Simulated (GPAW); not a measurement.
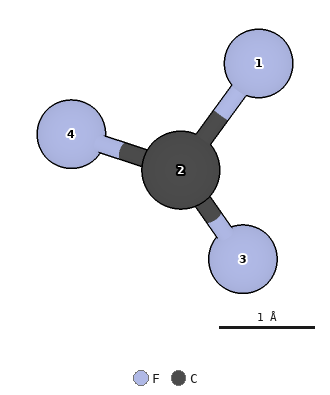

Fig. 1: The input geometry (ball-and-stick view, seen at a tilt; atoms are numbered from 1 in the order of the input). Bond lengths as drawn: C–F 1.28 to 1.39 Å.

**Geometry relaxation, with input and output: CF3 (part 1 of 3)**

System: CF3, multiplicity 2.
Method: PBE/dzp, UKS, dispersion D3(0), scalar-relativistic datasets (GPAW 26.7.0).

The atoms were displaced at random from an optimised geometry.

Input file (run.py)
```python
from ase import Atoms
from ase.calculators.mixing import SumCalculator
from ase.io import write
from ase.optimize import BFGS
from dftd3.ase import DFTD3
from gpaw import GPAW
from gpaw.utilities.adjust_cell import adjust_cell

# Geometry
system = Atoms(['F', 'C', 'F', 'F'],
    positions=[[ -1.266602,  -0.013159,   0.319935],
               [ -0.010390,  -0.100629,  -0.277154],
               [  0.636341,  -1.066994,   0.252948],
               [  0.611032,   1.133918,  -0.143585]])
adjust_cell(system, 2.5, h=0.2)
system.set_initial_magnetic_moments([1.0, 0.0, 0.0, 0.0])

# Calculator
calc = GPAW(mode='lcao',
            basis='dzp',
            h=0.2,
            xc='PBE',
            occupations={'name': 'fermi-dirac', 'width': 0.02, 'fixmagmom': True},
            nbands='150%',
            maxiter=60,
            symmetry='off',
            txt='-')
system.calc = SumCalculator([DFTD3(method='PBE', damping='d3zero'), calc])

opt = BFGS(system, trajectory='gs.traj', maxstep=0.04)
converged = opt.run(fmax=0.05, steps=100)
print('Converged:', converged)
print(f'Final energy = {system.get_potential_energy():.5f} eV')
print(f'r(F3-C1): {system.get_distance(3, 1):.4f} Ang')
print(f'r(C1-F0) = {system.get_distance(1, 0):.4f} Ang')
write('relaxed.xyz', system)
```

Hardware: 1 thread of Arm Neoverse V2, 24 GiB of memory available, shared host.

Launch command:
```bash
python run.py
```

Output
```
__  _  _
 | _ |_)|_||  |
 |__||  | ||/\| - 26.7.0

units:  Angstrom and eV
cores:  1
OpenMP: False

Versions:
  Python: 3.12.14
  ASE:    3.29.0
  Numpy:  2.5.5
  Scipy:  1.18.1
  Libxc:  7.0.0

        _gpaw.cpython-312-aarch64-linux-gnu.so

Input parameters:
  mode=LCAO(),
  basis={'default': 'dzp'},
  h=0.2,
  maxiter=60,
  nbands='150%',
  occupations=Occupations(name='fermi-dirac', width=0.02, fixmagmom=True),
  symmetry=Symmetry(point_group=False, time_reversal=False),
  xc=XC(name='PBE')
      .-----------------.
     /|                 |
    / |                 |
   /  |                 |
  /   |                 |
 *    |                 |
 |    |   F  CF F       |
 |    .-----------------.
 |   /                 /
 |  /                 /
 | /                 /
 |/                 /
 *-----------------*

Atoms  # Å, Bohr magnetons
|   | symbol |        x |        y |        z |    initial magnetic moments |
|---|--------|----------|----------|----------|-----------------------------|
| 0 |      F | 2.648529 | 3.953379 | 3.098545 | ( 0.0000,  0.0000,  1.0000) |
| 1 |      C | 3.904740 | 3.865909 | 2.501456 | ( 0.0000,  0.0000,  0.0000) |
| 2 |      F | 4.551471 | 2.899544 | 3.031558 | ( 0.0000,  0.0000,  0.0000) |
| 3 |      F | 4.526162 | 5.100456 | 2.635025 | ( 0.0000,  0.0000,  0.0000) |

Unit cell  # Å
| periodic |        x |        y |        z |  lengths |    angles |
|----------|----------|----------|----------|----------|-----------|
|       no | 7.200000 | 0.000000 | 0.000000 | 7.200000 | 90.000000 |
|       no | 0.000000 | 8.000000 | 0.000000 | 8.000000 | 90.000000 |
|       no | 0.000000 | 0.000000 | 5.600000 | 5.600000 | 90.000000 |

Number of symmetries: 1
Symmetry operations  # r_c * U_cc + t_c -> r_c
|   | kind |            matrix            |
|---|------|------------------------------|
| 0 |  E   |  1, 0, 0,  0, 1, 0,  0, 0, 1 |

BZ-sampling:
  Number of BZ points: 1
  Number of IBZ points: 1

  Monkhorst-Pack size: [1, 1, 1]
  Monkhorst-Pack shift: [0, 0, 0]

K-points  # in reciprocal-cell coordinates
|   |                                coordinates |     weight |
|---|--------------------------------------------|------------|
| 0 | (  0.00000000,   0.00000000,   0.00000000) | 1.00000000 |

basis functions: 52
Spin-components: 2 (collinear spins)
Bands:           20
Projectors:      20
Spin-degeneracy: 1
Datatype:        <class 'float'>

  Storage: CPU
  Wave functions: 16_640 bytes (16_640 per core)

Parallelization:
  kpt:    1
  domain: 1
  band:   1

Density:
  Valence electrons: 25.0
  Components: 2
  Grid points: [36 40 28]
  Charge: 0.0  # |e|

Potential:
  Grid points: [36 40 28]

species:
  F:
    name:    Fluorine
    Z:       9.0
    valence: 7
    core:    2
    charge:  0.0  # [|e|]
    file:    F.PBE.gz
    compensation charges:
      type: gauss
      rc: 0.20  # [Å]
      lmax: 2
    cutoffs:
      filter: 1.14  # [Å]
      core: 0.74  # [Å]
    projectors
    | kind |    occ | energy [eV] | rcut [Å] |
    |------|--------|-------------|----------|
    |   2s |  2.000 |     -29.898 |    0.635 |
    |   2p |  5.000 |     -11.110 |    0.635 |
    |    s |        |      -2.687 |    0.635 |
    |    p |        |      16.102 |    0.635 |
    |    d |        |       0.000 |    0.635 |

    LCAO basis set for F:
      Name: dzp
      File: F.dzp.basis.gz
      Number of radial functions: 5
      Number of spherical harmonics: 13
        l=0, rc=3.8594 Bohr: 2s-sz confined orbital
        l=1, rc=4.8750 Bohr: 2p-sz confined orbital
        l=0, rc=2.0156 Bohr: 2s-dz split-valence wave
        l=1, rc=2.6094 Bohr: 2p-dz split-valence wave
        l=2, rc=4.8750 Bohr: d-type Gaussian polarization
      Number of RI-basis functions 0

  C:
    name:    Carbon
    Z:       6.0
    valence: 4
    core:    2
    charge:  0.0  # [|e|]
    file:    C.PBE.gz
    compensation charges:
      type: gauss
      rc: 0.20  # [Å]
      lmax: 2
    cutoffs:
      filter: 1.14  # [Å]
      core: 1.14  # [Å]
    projectors
    | kind |    occ | energy [eV] | rcut [Å] |
    |------|--------|-------------|----------|
    |   2s |  2.000 |     -13.751 |    0.635 |
    |   2p |  2.000 |      -5.284 |    0.635 |
    |    s |        |      13.461 |    0.635 |
    |    p |        |      21.927 |    0.635 |
    |    d |        |       0.000 |    0.635 |

    LCAO basis set for C:
      Name: dzp
      File: C.dzp.basis.gz
      Number of radial functions: 5
      Number of spherical harmonics: 13
        l=0, rc=5.5469 Bohr: 2s-sz confined orbital
        l=1, rc=6.6719 Bohr: 2p-sz confined orbital
        l=0, rc=3.0312 Bohr: 2s-dz split-valence wave
        l=1, rc=3.7500 Bohr: 2p-dz split-valence wave
        l=2, rc=6.6719 Bohr: d-type Gaussian polarization
      Number of RI-basis functions 0

Reference energy: -9169.870471  # eV

eigensolver:
  <gpaw.new.lcao.eigensolver.LCAOEigensolver object at 0xf42924f8a3c0>
density mixing:
  MSR1-Mixer
  Pratt-step length: 0.05
  Maximum mixing coefficient: 0.75
  Old densities: 10
  SVD Regularization: 0.005
  Good broyden scale: 1.0
  Trust region scale: 1.0
  Backstep threshold: 4.0
  History deletion threshold: 6.0
  Fourier metric: weight=20.0, sigma=0.015

occupation numbers:
  Fixed magnetic moment: 1.000
  Fermi-Dirac:
    width: 0.0200  # eV

FastPoissonSolver using
    Stencil: 6*3+1=19 point O(h^6) finite-difference Laplacian
    FFT axes: []
    FST axes: [np.int64(2), np.int64(0), np.int64(1)]

xc functional:
  name: PBE with 2 nearest neighbor stencil
interpolation: tri-quintic # 5. degree polynomial

      .-----------------.
     /|                 |
    / |                 |
   /  |                 |
  /   |                 |
 *    |                 |
 |    |   F  CF F       |
 |    .-----------------.
 |   /                 /
 |  /                 /
 | /                 /
 |/                 /
 *-----------------*

Atoms  # Å, Bohr magnetons
|   | symbol |        x |        y |        z |    initial magnetic moments |
|---|--------|----------|----------|----------|-----------------------------|
| 0 |      F | 2.648529 | 3.953379 | 3.098545 | ( 0.0000,  0.0000,  1.0000) |
| 1 |      C | 3.904740 | 3.865909 | 2.501456 | ( 0.0000,  0.0000,  0.0000) |
| 2 |      F | 4.551471 | 2.899544 | 3.031558 | ( 0.0000,  0.0000,  0.0000) |
| 3 |      F | 4.526162 | 5.100456 | 2.635025 | ( 0.0000,  0.0000,  0.0000) |

Unit cell  # Å
| periodic |        x |        y |        z |  lengths |    angles |
|----------|----------|----------|----------|----------|-----------|
|       no | 7.200000 | 0.000000 | 0.000000 | 7.200000 | 90.000000 |
|       no | 0.000000 | 8.000000 | 0.000000 | 8.000000 | 90.000000 |
|       no | 0.000000 | 0.000000 | 5.600000 | 5.600000 | 90.000000 |

Number of symmetries: 1
Symmetry operations  # r_c * U_cc + t_c -> r_c
|   | kind |            matrix            |
|---|------|------------------------------|
| 0 |  E   |  1, 0, 0,  0, 1, 0,  0, 0, 1 |

BZ-sampling:
  Number of BZ points: 1
  Number of IBZ points: 1

  Monkhorst-Pack size: [1, 1, 1]
  Monkhorst-Pack shift: [0, 0, 0]

K-points  # in reciprocal-cell coordinates
|   |                                coordinates |     weight |
|---|--------------------------------------------|------------|
| 0 | (  0.00000000,   0.00000000,   0.00000000) | 1.00000000 |

basis functions: 52
Spin-components: 2 (collinear spins)
Bands:           20
Projectors:      20
Spin-degeneracy: 1
Datatype:        <class 'float'>

  Storage: CPU
  Wave functions: 16_640 bytes (16_640 per core)

Parallelization:
  kpt:    1
  domain: 1
  band:   1

Density:
  Valence electrons: 25.0
  Components: 2
  Grid points: [36 40 28]
  Charge: 0.0  # |e|

Potential:
  Grid points: [36 40 28]

species:
  F:
    name:    Fluorine
    Z:       9.0
    valence: 7
    core:    2
    charge:  0.0  # [|e|]
    file:    F.PBE.gz
    compensation charges:
      type: gauss
      rc: 0.20  # [Å]
      lmax: 2
    cutoffs:
      filter: 1.14  # [Å]
      core: 0.74  # [Å]
    projectors
    | kind |    occ | energy [eV] | rcut [Å] |
    |------|--------|-------------|----------|
    |   2s |  2.000 |     -29.898 |    0.635 |
    |   2p |  5.000 |     -11.110 |    0.635 |
    |    s |        |      -2.687 |    0.635 |
    |    p |        |      16.102 |    0.635 |
    |    d |        |       0.000 |    0.635 |

    LCAO basis set for F:
      Name: dzp
      File: F.dzp.basis.gz
      Number of radial functions: 5
      Number of spherical harmonics: 13
        l=0, rc=3.8594 Bohr: 2s-sz confined orbital
        l=1, rc=4.8750 Bohr: 2p-sz confined orbital
        l=0, rc=2.0156 Bohr: 2s-dz split-valence wave
        l=1, rc=2.6094 Bohr: 2p-dz split-valence wave
        l=2, rc=4.8750 Bohr: d-type Gaussian polarization
      Number of RI-basis functions 0

  C:
    name:    Carbon
    Z:       6.0
    valence: 4
    core:    2
    charge:  0.0  # [|e|]
    file:    C.PBE.gz
    compensation charges:
      type: gauss
      rc: 0.20  # [Å]
      lmax: 2
    cutoffs:
      filter: 1.14  # [Å]
      core: 1.14  # [Å]
    projectors
    | kind |    occ | energy [eV] | rcut [Å] |
    |------|--------|-------------|----------|
    |   2s |  2.000 |     -13.751 |    0.635 |
    |   2p |  2.000 |      -5.284 |    0.635 |
    |    s |        |      13.461 |    0.635 |
    |    p |        |      21.927 |    0.635 |
    |    d |        |       0.000 |    0.635 |

    LCAO basis set for C:
      Name: dzp
      File: C.dzp.basis.gz
      Number of radial functions: 5
      Number of spherical harmonics: 13
        l=0, rc=5.5469 Bohr: 2s-sz confined orbital
        l=1, rc=6.6719 Bohr: 2p-sz confined orbital
        l=0, rc=3.0312 Bohr: 2s-dz split-valence wave
        l=1, rc=3.7500 Bohr: 2p-dz split-valence wave
        l=2, rc=6.6719 Bohr: d-type Gaussian polarization
      Number of RI-basis functions 0

Reference energy: -9169.870471  # eV

eigensolver:
  <gpaw.new.lcao.eigensolver.LCAOEigensolver object at 0xf42924a152e0>
density mixing:
  MSR1-Mixer
  Pratt-step length: 0.05
  Maximum mixing coefficient: 0.75
  Old densities: 10
  SVD Regularization: 0.005
  Good broyden scale: 1.0
  Trust region scale: 1.0
  Backstep threshold: 4.0
  History deletion threshold: 6.0
  Fourier metric: weight=20.0, sigma=0.015

occupation numbers:
  Fixed magnetic moment: 1.000
  Fermi-Dirac:
    width: 0.0200  # eV

FastPoissonSolver using
    Stencil: 6*3+1=19 point O(h^6) finite-difference Laplacian
    FFT axes: []
    FST axes: [np.int64(2), np.int64(0), np.int64(1)]

xc functional:
  name: PBE with 2 nearest neighbor stencil
interpolation: tri-quintic # 5. degree polynomial

Initialization done in: 1.000 s

convergence criteria:
- Maximum [total energy] change in last 3 cyles: 0.0005 eV / valence electron
- Maximum integral of absolute [dens]ity change: 0.0001 electrons / valence electron
- Maximum integral of absolute [eigenst]ate change: 4e-08 eV^2 / valence electron
maximum number of iterations: 60

SCF iterations
|iter     |     time |      energy | eigst |  dens |  magmom |
|---------|----------|-------------|-------|-------|---------|
|iter:   1| 00:00:01 |  -16.812061 |      c|       |  +0.9976|
|iter:   2| 00:00:01 |  -16.728902 |      c| -0.89 |  +0.9977|
|iter:   3| 00:00:01 |  -16.821968 |      c| -0.91 |  +0.9993|
|iter:   4| 00:00:01 |  -16.898220 |      c| -1.45 |  +0.9998|
|iter:   5| 00:00:01 |  -16.906732 |      c| -2.06 |  +0.9999|
|iter:   6| 00:00:02 |  -16.907112c|      c| -2.48 |  +0.9999|
|iter:   7| 00:00:02 |  -16.907252c|      c| -2.80 |  +0.9999|
|iter:   8| 00:00:02 |  -16.907269c|      c| -3.39 |  +0.9999|
|iter:   9| 00:00:02 |  -16.907269c|      c| -3.96 |  +0.9999|
|iter:  10| 00:00:03 |  -16.907270c|      c| -4.26c|  +0.9999|

Converged in 10 steps
SCF loop duration: 2.096 s (0.210 s/step)
Energy contributions relative to reference atoms: (reference = -9169.870471)

Energy contributions:
  Kinetic:          22.928251
  Coulomb:         -20.571681
  Zero:              1.346284
  External:          0.000000
  Xc:              -20.610123
  Entropy:          -0.000000
  Spinorbit:         0.000000
  ----------------------------
  Free energy:     -16.907270
  Extrapolated:    -16.907270

dipole moment: (0.081405, -0.111353, -0.028291)  # |e|*Ang

Total magnetic moment: (0.000000, 0.000000, 0.999922)

Local magnetic moments
|        x |        y |        z |
|----------|----------|----------|
| 0.000000 | 0.000000 | 0.076446 |  # F    0
| 0.000000 | 0.000000 | 0.283166 |  # C    1
| 0.000000 | 0.000000 | 0.077663 |  # F    2
| 0.000000 | 0.000000 | 0.081195 |  # F    3

Fermi levels: -0.255, -4.686
Eigenvalues  # (at kpt = [0.000, 0.000, 0.000])
| band index |      eig [eV] | occ [0-1] |      eig [eV] | occ [0-1] |
|------------|---------------|-----------|---------------|-----------|
|          0 |       -33.495 |     1.000 |       -33.291 |     1.000 |
|        ... |               |           |               |           |
|          5 |       -14.439 |     1.000 |       -14.210 |     1.000 |
|          6 |       -13.584 |     1.000 |       -12.826 |     1.000 |
|          7 |       -11.327 |     1.000 |       -11.165 |     1.000 |
|          8 |       -11.025 |     1.000 |       -10.802 |     1.000 |
|          9 |       -10.418 |     1.000 |       -10.274 |     1.000 |
|         10 |       -10.041 |     1.000 |        -9.852 |     1.000 |
|         11 |        -9.530 |     1.000 |        -9.449 |     1.000 |
|         12 |        -5.986 |     1.000 |        -3.574 |     0.000 |
|         13 |         2.379 |     0.000 |         2.895 |     0.000 |
|         14 |         2.488 |     0.000 |         3.165 |     0.000 |
|         15 |         4.450 |     0.000 |         5.090 |     0.000 |
|         16 |         9.338 |     0.000 |        10.236 |     0.000 |
|         17 |        10.136 |     0.000 |        10.351 |     0.000 |
|         18 |        10.770 |     0.000 |        11.032 |     0.000 |
|         19 |        13.428 |     0.000 |        14.093 |     0.000 |
```

Timing: the GPAW run behind this (4 atoms in its input) took 13 s (wall time) on one thread of Arm Neoverse V2. The machine was shared with other jobs, which can slow a run.
